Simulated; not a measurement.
```sh
dft run in.yaml --threads 4 --pin off --events-out ev --progress --plain --max-ram 9574MiB
```

```yaml
crystal:
  periodic: [false, false, false]
  atoms:
    - {symbol: Sn, position_ang: [-0.918272, -0.539222, -1.105354]}
    - {symbol: F, position_ang: [0.488097, -0.931665, -2.377479]}
    - {symbol: N, position_ang: [-0.120126, -0.338277, 0.713871]}
    - {symbol: C, position_ang: [0.785032, 0.753244, 1.026222]}
    - {symbol: H, position_ang: [0.169349, -1.205688, 1.142075]}
    - {symbol: H, position_ang: [-1.929267, -1.902165, -1.145104]}
    - {symbol: H, position_ang: [-1.524833, 0.963694, -1.611668]}
    - {symbol: H, position_ang: [0.835722, 0.906566, 2.108955]}
    - {symbol: H, position_ang: [0.406871, 1.683289, 0.593047]}
    - {symbol: H, position_ang: [1.807528, 0.610224, 0.655235]}
basis:
  gaussian: {orbitals: def2-TZVPP}
hamiltonian: {xc: r2scan, dispersion: d4}
```

What structure does this define?

Formula CH6FNSn. This geometry has C1 symmetry. Coordination, clear cases only: 1 Sn tetrahedral; 1 C tetrahedral.

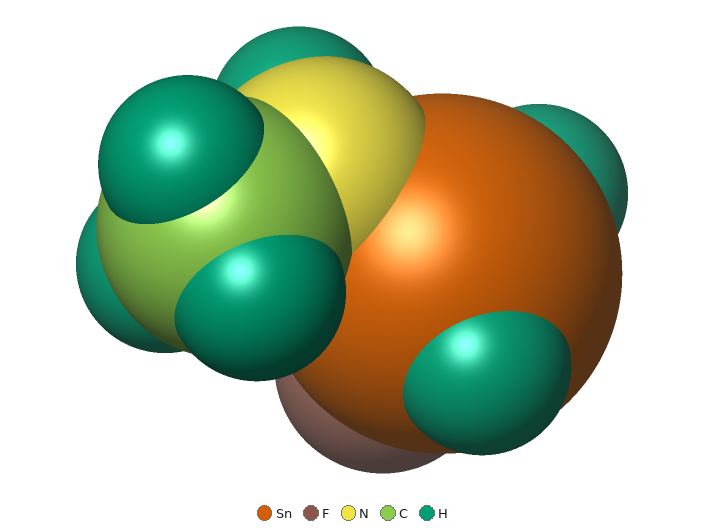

The r2SCAN-D4/def2-TZVPP run behind this (10 atoms in its input) took 3.3 s (wall time) on 4 threads of Arm Neoverse V2. The host was shared, and the program was a development build.
